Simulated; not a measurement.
**TiGa7O12: density, localisation and related maps**

```cif
data_structure
_symmetry_space_group_name_H-M 'P 1'
_symmetry_Int_Tables_number 1
_cell_length_a 5.0312
_cell_length_b 5.3637
_cell_length_c 7.3612
_cell_angle_alpha 95.098
_cell_angle_beta 90.026
_cell_angle_gamma 90.079
_cell_volume 197.86
loop_
_atom_site_label
_atom_site_type_symbol
_atom_site_fract_x
_atom_site_fract_y
_atom_site_fract_z
_atom_site_occupancy
Ti1 Ti 0.50163 0.79228 0.85535 1
Ga1 Ga 0.99960 0.28636 0.35540 1
Ga2 Ga 0.49846 0.21342 0.64156 1
Ga3 Ga 0.00114 0.70901 0.14686 1
Ga4 Ga 0.49830 0.21571 0.14601 1
Ga5 Ga 0.00162 0.71058 0.64102 1
Ga6 Ga 0.50059 0.79025 0.35577 1
Ga7 Ga 0.99983 0.28792 0.85583 1
O1 O 0.34976 0.15374 0.90173 1
O2 O 0.84670 0.64998 0.40175 1
O3 O 0.84840 0.34596 0.09902 1
O4 O 0.34826 0.85040 0.59774 1
O5 O 0.30151 0.50159 0.25149 1
O6 O 0.80461 0.99832 0.74905 1
O7 O 0.65195 0.84438 0.09923 1
O8 O 0.15120 0.34954 0.59827 1
O9 O 0.15132 0.65162 0.90192 1
O10 O 0.65121 0.15102 0.40145 1
O11 O 0.69537 0.49790 0.75096 1
O12 O 0.19853 0.00002 0.24961 1
```

Space group P1; a generated structure, not necessarily the stable one; computed without spin polarisation.

All numbers below come from an electronic-structure code, DFT PBEsol, scalar-relativistic, plane waves, PAW.

In a PAW calculation such maps are meaningful between the atoms, not at the nuclei.

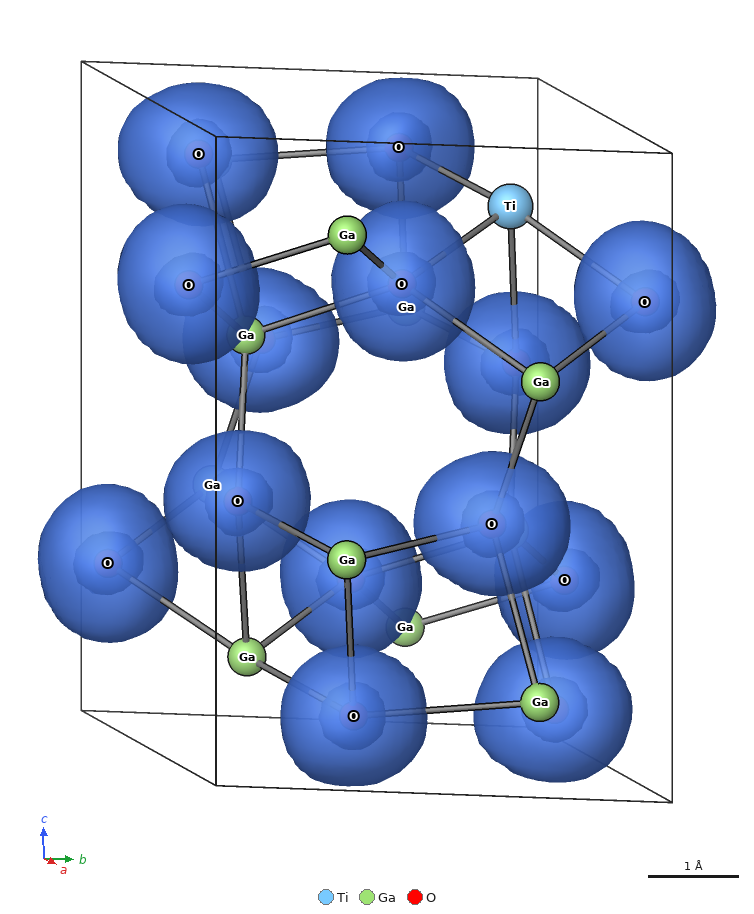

Figure 1. Isosurface of the electron localisation function at 0.7 (blue), seen slightly off an axis. Core shells and regions of very low density are left out. Sticks mark near contacts.

### Where are the electrons localised?

The ELF exceeds this value in twelve regions wrapped around O (the valence shell of each), counted in one cell of 20 atoms. Any copies at cell faces, edges or corners count once.


Ga–O (1.93 Å): the ELF peaks at about 0.85 in the valence shell of O, 0.6 Å from its nucleus, and is about 0.35 at the midpoint. Ti–O (1.94 Å): the ELF peaks at about 0.85 in the valence shell of O, 0.6 Å from its nucleus, and is about 0.20 at the midpoint; no localised pair shows between them.

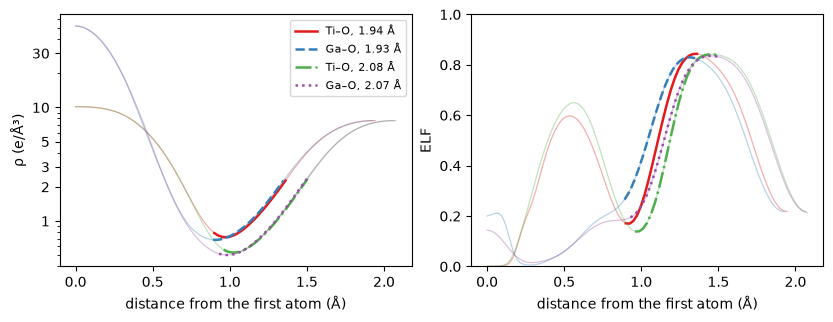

Figure 2. Valence electron density and ELF along straight lines between neighbouring atoms. Thin, pale parts lie inside the atomic spheres.

### Compare the contacts.

Ti–O (1.94 Å): the density is about 0.72 e/Å³ at the midpoint; the ELF peaks at about 0.85 in the valence shell of O, 0.6 Å from its nucleus, and is about 0.20 at the midpoint: no shared electron pair shows on this line.
Ga–O (1.93 Å): the density is about 0.7 e/Å³ at the midpoint; the ELF peaks at about 0.85 in the valence shell of O, 0.6 Å from its nucleus, and is about 0.35 at the midpoint.
Ti–O (2.08 Å): ρ at the midpoint is about 0.53 e/Å³; the ELF peaks at about 0.85 in the valence shell of O, 0.6 Å from its nucleus, and is about 0.15 at the midpoint; no shared electron pair shows on this line.
Ga–O (2.07 Å): ρ is about 0.51 e/Å³ halfway; the ELF peaks at about 0.85 in the valence shell of O, 0.6 Å from its nucleus, and is about 0.30 at the midpoint: no localised pair shows between them.

### Does the calculation give a band gap?

It is metallic or semimetallic at this level of theory: no gap opens; semilocal functionals without U, or without the true magnetic order, often close the gap of such compounds.

The run behind this (20 atoms in its input) took 67 s (wall time) on 8 threads of Intel Xeon 6975P-C (Granite Rapids), with a peak memory of 3 GiB. Launch command: `dft run input.yaml --threads 8 --pin off --max-ram 22528MiB --backend cpu --events-out ev --progress --plain --runs-dir out`. The host was shared, and the program was a development build.
